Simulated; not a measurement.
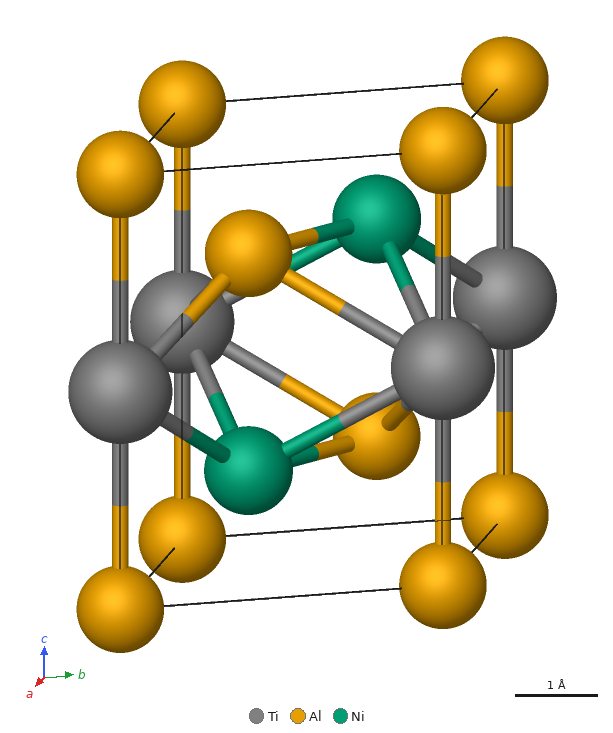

This ball-and-stick model is shown slightly off an axis. The conventional unit cell is outlined; an atom on or near a face, edge or corner is repeated at each equivalent position. Cell: a = 4.18 Å, b = 4.18 Å, c = 5.43 Å, α = 90.00°, β = 90.00°, γ = 120.00°.

Its origin is a structure type filled with these elements by a generator (whether the compound takes this form wasn't checked). Earlier steps of the study, as a rule a relaxation of our own, may have changed the cell and positions, so they can lie some per cent off the listed ones. The program was used for an electronic-structure calculation on it.

Q: Characterise what is shown.

A: It has the composition TiAl3Ni2. It is primitive hexagonal, space group P-3m1 (No. 164). Cell content 1 Ti, 3 Al, 2 Ni; Z = 1.

Results below were computed with an electronic-structure code, DFT PBE, scalar-relativistic, plane waves, PAW; the settings were a basis cut at 420 eV, k-point mesh 12×12×8, Gaussian smearing of 0.1 eV, no spin polarisation (a spin-restricted run, not always the ground state).

Q: How large a gap does the method give, if there is one?

A: A metal: bands cross the Fermi level.

Q: What charge does Bader's analysis assign to each element?

A: Ti +1.11 e; Al +0.74 to +1.08 e; Ni -2.01 e.

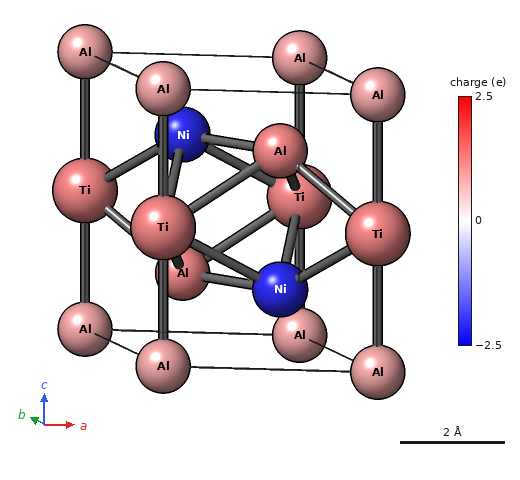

The atoms coloured by those charges. The run's cell of 6 atoms is drawn.

Q: Has the structure come to rest?

A: Yes. All forces vanish to within 0.01 eV/Å. The pressure is 0.0 GPa, close to zero.

A run of the PBE single point behind this (6 atoms in its input) took 68 s (wall time) on 4 threads of Arm Neoverse N1, with a peak memory of 0.81 GiB. The command was `dft run input.yaml --threads 4 --pin off --max-ram 8192MiB --backend cpu --events-out ev --progress --plain --runs-dir out`. The host was shared, so the time is rough. The program was a development build.
